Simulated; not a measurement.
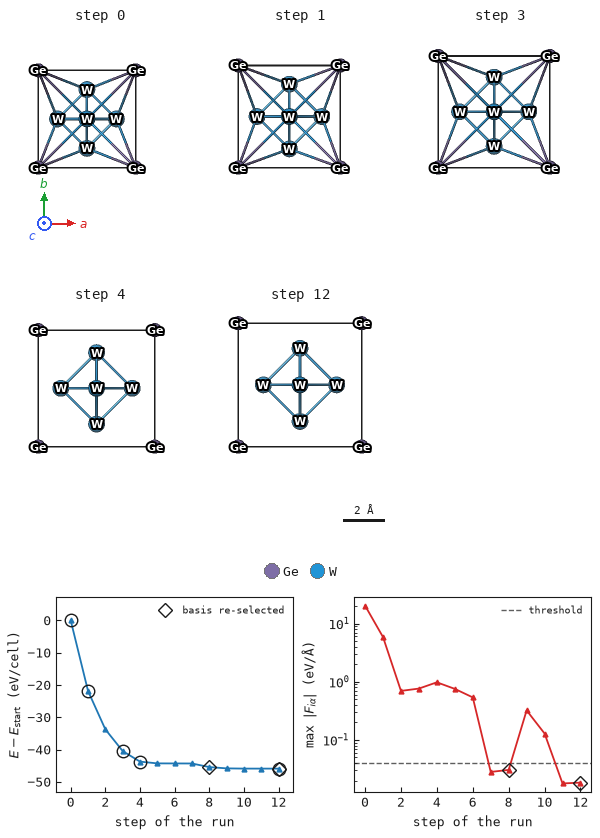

Frames of a relaxation of solid GeW6 (a generated structure, set up in Pm-3m) (coarse preliminary run), marked on the history of the run. The picture is a ball-and-stick view of the cell of the calculation, seen along the c axis.

Computed with an electronic-structure code, DFT PBE, scalar-relativistic, plane waves, PAW. Settings: plane-wave cutoff 420 eV; k-point mesh 4 × 4 × 4; occupations gaussian; smearing width 0.1 eV; no spin polarisation; cell and atoms relaxed; force threshold 0.04 eV/Å; at most 70 steps.

What happens along the run?

Over 10 accepted moves (12 points after the start) the energy falls by 45.881 eV per cell of the calculation. The largest force component goes from 20 to 0.018 eV/Å. The pressure goes from 231.18 to −0.07 GPa. At 2 points the geometry stayed and the basis and grid were re-selected for the new cell (energy shift of 1.115 eV per cell of the calculation at most each time). The largest moves relative to the cell, 0.037 Å, are those of W atoms. Ge stays in place. The volume changes by +104.1 %, with a = b = c 4.857 → 6.161 Å (+26.9 %). Near-neighbour distances that change, for instance: Ge–W 3.566 → 4.533 Å, W–W 2.938 → 3.654 Å, W–W 1.918 → 2.507 Å, W–W 2.078 → 2.584 Å. The space group stays Pm-3m (No. 221). Cost: 48 s on 1 thread of Intel(R) Xeon(R) 6975P-C (Granite Rapids) (shared host), peak memory 0.63 GiB. Energy changes below include the shifts from bases selected anew. From step 0 to 1: W atoms move most (0.07 Å), volume +15.8 %, energy −21.846 eV per cell of the calculation. From step 1 to 3: W atoms move most (0.04 Å), volume +30.5 %, energy −18.596 eV per cell of the calculation. From step 3 to 4: W atoms move most (0.02 Å), volume +13.7 %, energy −3.273 eV per cell of the calculation. From step 4 to 12: W atoms move most (0.06 Å), volume +18.9 %, energy −2.165 eV per cell of the calculation.
